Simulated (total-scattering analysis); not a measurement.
# S(Q) of liquid Zr

600 atoms of liquid Zr at 1600 K were simulated by classical molecular dynamics, EAM Zr potential (Mendelev and Ackland, Philos. Mag. Lett. 87, 349 (2007)). The density is 6.12 g/cm³. All curves are averages over 8.0 ps. How it was made: 600 atoms placed at random at 6.06 g/cm³, melted at 2870 K for 8 ps, cooled at 100 K/ps. This is an undercooled liquid, since Zr melts at about 2128 K.

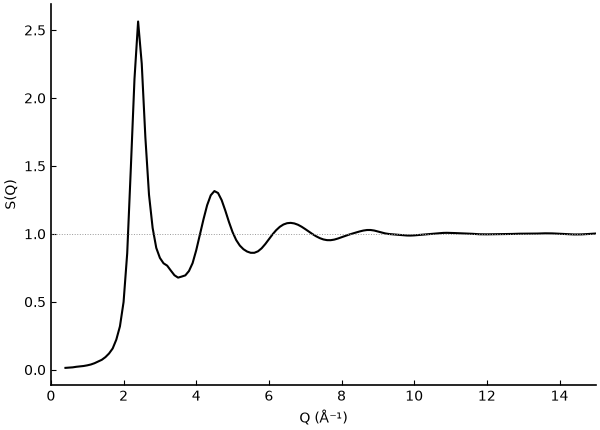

The highest peak, about 2.6, stands at 2.41 Å⁻¹. With a single element every pair has the same weight, so X-rays and neutrons give the same S(Q). The nearest neighbours lie 3.08 Å apart, so the product of peak position and distance is 7.4. Close-packed liquid metals have 7.3 to 7.8. Further peaks follow at 4.5 and 6.6 Å⁻¹, lower and lower as S(Q) settles to 1. Beyond 6 Å⁻¹ the maxima of the curve follow one another every 2.16 Å⁻¹ or so. Such a ripple comes from one sharp distance of about 2π/2.16 = 2.9 Å: the nearest Zr–Zr pairs, 3.08 Å apart.

Measured cost: 48 s on 1 thread of Arm Neoverse V1, shared host (LAMMPS, dynamics of 37434 steps in all, Zr, 600 atoms).
